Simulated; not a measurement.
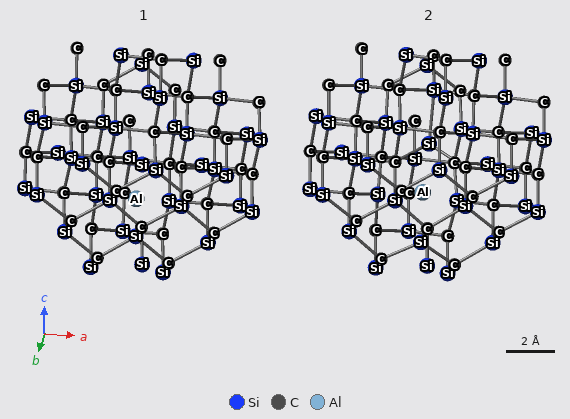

Two geometries of a defect cell of composition Si48C46Al (cell charge +2), drawn at one scale. One is the start of a relaxation, the other its converged end. The picture is a ball-and-stick view of the atoms within 5.8 Å of the atom that moves most (axes of the cell of the calculation (origin shifted)), seen from a free direction.

Theory: DFT, PBEsol, PAW, plane waves. Settings: plane-wave cutoff 420 eV; k-point mesh 1 × 1 × 1; mesh shifted by (0.25, 0.25, 0.25); collinear spin; atoms relaxed in a fixed cell; force threshold 0.03 eV/Å; at most 80 steps.

Q: Which of the two is the end point?

A: Structure 2 is the relaxed one. After 8 geometry steps the energy has fallen by 9.507 eV per cell of the calculation. Largest force component: 12 eV/Å at the start, 0.027 eV/Å at the end. The atom that moves furthest is a Si atom (0.89 Å along [0 −2 3]). By element the largest moves are Si 0.89 Å, Al 0.45 Å, C 0.14 Å. The lattice vectors keep their values. Some distances before and after: Si–Si 3.060 → 4.193 Å, Si–Si 3.069 → 2.309 Å, Si–Si 3.078 → 3.795 Å, Si–Si 3.064 → 3.557 Å. New bonds form: Si–Si (3.07 → 2.31 Å). Bond angles that change, for instance: Si–C–Si 112.3° → 89.8°, Si–C–Si 106.8° → 129.1°, Si–C–Si 111.2° → 90.0°. Cost: 14 s on 1 × NVIDIA GB300 Max-Q with 8 threads of Arm Neoverse-V2, peak memory 2 GiB.

Limits of the set-up: the cell is charged, on a uniform background, and energies carry no finite-size correction.
